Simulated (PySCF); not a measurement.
**One shape, several levels: [NH3]+ (SMILES [NH3+])**

We compute a comparison of 6 runs (UPBE/SBKJC, USVWN5/SBKJC, UMP2/SBKJC, UCISD/SBKJC, UCCSD(T)/SBKJC, FCI/SBKJC) of [NH3]+. The job is set up through a Python script.

The results are computed with PySCF 2.14.0.

12 further runs of the same task are left out: 1 that didn't finish, 11 set aside as unsound or not needed.

### Step 1. The molecule

[NH3]+: 4 atoms, total charge +1, spin state doublet. As SMILES, `[NH3+]`. The N1–H3 distance was set to 1.542 Å, away from the relaxed value. At this shape a bond of the SMILES string is far longer than usual.

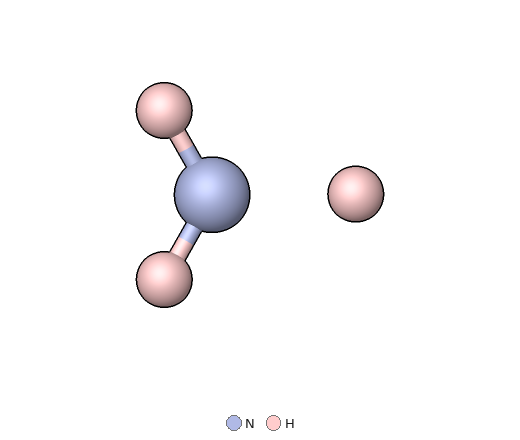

Viewed from a chosen angle; nitrogen light blue, hydrogen pink.

### Step 2. The energy at UPBE/SBKJC (core potential) (run 1)

Contents of input.py:

```python
from pyscf import gto, dft

molecule = gto.M(
    atom='''
N    0.497963   0.118535   0.044412
H    1.008523  -0.119395   0.904042
H   -0.995460  -0.239520  -0.089810
H    0.982443   0.598435  -0.724418
''',
    spin=1,
    max_memory=1860,
    basis='sbkjc',
    verbose=3,
    charge=1,
    ecp={'N': 'sbkjc'},
)

mf = dft.UKS(molecule, xc='pbe')
mf.conv_tol = 1e-10
mf.grids.level = 5
mf.kernel()
if not mf.converged:
    mf = mf.newton().run(mf.mo_coeff, mf.mo_occ)

etot = mf.e_tot
print('E = %.10f Eh' % etot)
```

Started as:

```bash
OMP_NUM_THREADS=1 python input.py
```

Standard output:

```text
converged SCF energy = -11.2409436278968  <S^2> = 0.75897763  2S+1 = 2.0089576
E = -11.2409436279 Eh
```

Run time: 3.3 s. Hardware: 1 thread of Intel Xeon Platinum 8259CL at 2.50GHz (Skylake/Cascade Lake), shared host; peak memory 0.18 GiB.

### Step 3. The energy at USVWN5/SBKJC (core potential) (run 2)

Contents of job.py:

```python
from pyscf import gto, dft

molecule = gto.Mole()
molecule.atom = '''
N        0.497963       0.118535       0.044412
H        1.008523      -0.119395       0.904042
H       -0.995460      -0.239520      -0.089810
H        0.982443       0.598435      -0.724418
'''
molecule.ecp = {'N': 'sbkjc'}
molecule.basis = 'sbkjc'
molecule.spin = 1
molecule.verbose = 3
molecule.max_memory = 1860
molecule.charge = 1
molecule.build()

mf = dft.UKS(molecule, xc='svwn')
mf.grids.level = 5
mf.conv_tol = 1e-10
mf.kernel()
if not mf.converged:
    mf = mf.newton().run(mf.mo_coeff, mf.mo_occ)

e_tot = mf.e_tot
print('Final energy', e_tot)
```

Started as:

```bash
OMP_NUM_THREADS=1 python job.py
```

Standard output:

```text
converged SCF energy = -11.1547101593096  <S^2> = 0.75907943  2S+1 = 2.0090589
Final energy -11.15471015930961
```

Wall time 1.9 s (1 thread of Intel Xeon Platinum 8259CL at 2.50GHz (Skylake/Cascade Lake), shared host); peak memory 0.13 GiB.

Runs 3 to 5 aren't shown in full; the table further down has their settings and results.

### Step 4. A single-point energy at FCI/SBKJC (core potential) (run 6)

Contents of geometry.xyz:

```xyz
4
H3N
N      0.497963     0.118535     0.044412
H      1.008523    -0.119395     0.904042
H     -0.995460    -0.239520    -0.089810
H      0.982443     0.598435    -0.724418
```

Contents of input.py:

```python
from pyscf import gto, mcscf

system = gto.Mole()
system.atom = 'geometry.xyz'
system.spin = 1
system.max_memory = 1860
system.basis = 'sbkjc'
system.ecp = {'N': 'sbkjc'}
system.charge = 1
system.verbose = 3
system.build()

hf = system.ROHF()
hf.conv_tol = 1e-10
hf.kernel()
if not hf.converged:
    hf = hf.newton().run(hf.mo_coeff, hf.mo_occ)

cas = mcscf.CASCI(hf, hf.mo_coeff.shape[-1] - 0, (system.nelec[0] - 0, system.nelec[1] - 0))  # full CI above the frozen core
cas.fix_spin_(ss=0.75)
cas.kernel()
e_tot = cas.e_tot
print('E = %.10f Eh' % e_tot)
```

Started as:

```bash
OMP_NUM_THREADS=1 python input.py
```

Standard output:

```text
converged SCF energy = -10.9906881166283
CASCI E = -11.1054505247023  E(CI) = -18.7406705890030  S^2 = 0.7500000
E = -11.1054505247 Eh
```

Run time: 5.4 s. Hardware: 1 thread of Intel Xeon Platinum 8259CL at 2.50GHz (Skylake/Cascade Lake), shared host; peak memory 0.19 GiB.

### Step 5. Overview of the runs

```
run                            level  integration grid  frozen core orbitals  energy (Eh)  HOMO energy (eV)  LUMO energy (eV)   ⟨S²⟩  wall time
  1      UPBE/SBKJC (core potential)                 5                     –   -11.240944            -17.07            -13.28  0.759      3.3 s
  2    USVWN5/SBKJC (core potential)                 5                     –   -11.154710            -16.79            -14.05  0.759      1.9 s
  3      UMP2/SBKJC (core potential)                 –                     0   -11.079327            -23.08             -5.74  0.861     0.83 s
  4     UCISD/SBKJC (core potential)                 –                     0   -11.098802            -23.08             -5.74  0.861     0.85 s
  5  UCCSD(T)/SBKJC (core potential)                 –                     0   -11.104855            -23.08             -5.74  0.861     0.95 s
  6       FCI/SBKJC (core potential)                 –                     0   -11.105451                 –                 –      –      5.4 s
```

### Step 6. What came out

```
                 quantity         value
      run 6: total energy  -11.10545 Eh
run 6: correlation energy    -114.8 mEh
```

What this shows: Against full CI in this basis: UMP2 +26.1 mEh; UCISD +6.6 mEh; UCCSD(T) +0.6 mEh. Totals of different functionals can't be ranked against each other. Spin contamination of the reference: run 3 ⟨S²⟩ = 0.86, run 4 ⟨S²⟩ = 0.86, run 5 ⟨S²⟩ = 0.86. All runs together took 13 s, the longest 5.4 s.
